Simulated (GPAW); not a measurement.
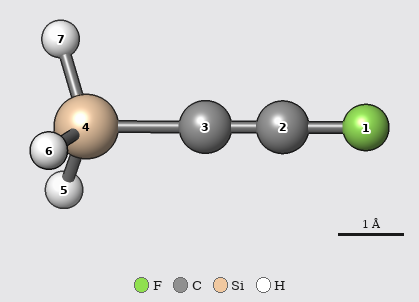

The input geometry (ball-and-stick view, seen at a tilt; atoms are numbered from 1 in the order of the input). Bond lengths as drawn: C–C 1.20 Å, C–F 1.29 Å, C–Si 1.85 Å and H–Si 1.46 Å.

Calculation of the molecule and its ions, with input and output: C$_{2}$H$_{3}$FSi

System: C$_{2}$H$_{3}$FSi, SMILES FC#C[SiH3].
Method: revPBE/real-space grid, scalar-relativistic datasets (GPAW 26.7.0).

The geometry comes from this level: GFN2-xTB.

Input (calc.py)
```python
from ase import Atoms
from gpaw import GPAW

# Structure
system = Atoms(['F', 'C', 'C', 'Si', 'H', 'H', 'H'],
    positions=[[  1.806000,  -2.313750,   1.296390],
               [  1.080070,  -1.384210,   0.774660],
               [  0.405160,  -0.519450,   0.288590],
               [ -0.636150,   0.814570,  -0.456660],
               [ -1.525350,   0.190140,  -1.436790],
               [ -1.396080,   1.438420,   0.626990],
               [  0.266350,   1.774270,  -1.093180]])
system.center(vacuum=4.5)

energies = {}
for name, charge, unpaired in [('neutral', 0, 0), ('oxidised', 1, 1)]:
    system.set_initial_magnetic_moments([unpaired / len(system)] * len(system))
    calc = GPAW(mode='fd',
                h=0.18,
                xc='revPBE',
                charge=charge,
                occupations={'name': 'fermi-dirac', 'width': 0.0, 'fixmagmom': unpaired > 0},
                maxiter=100,
                symmetry='off',
                txt=f'{name}.txt')
    system.calc = calc
    energies[name] = system.get_potential_energy()
    print(f'{name:10} {energies[name]:12.5f} eV')

ip = energies['oxidised'] - energies['neutral']
print(f'Vertical IP: {ip:.3f} eV')
```

Machine: 1 thread of Arm Neoverse V2, 24 GiB of memory available, shared host.

Launch command:
```bash
python calc.py
```

Output
```
neutral       -34.10299 eV
oxidised      -23.88279 eV
Vertical IP: 10.220 eV
```

Key numbers

| quantity | value |
| --- | --- |
| outcome | converged |
| ionisation energy | 10.22 eV |
| wall time | 3.4 min |
| peak memory | 1.2 GiB |
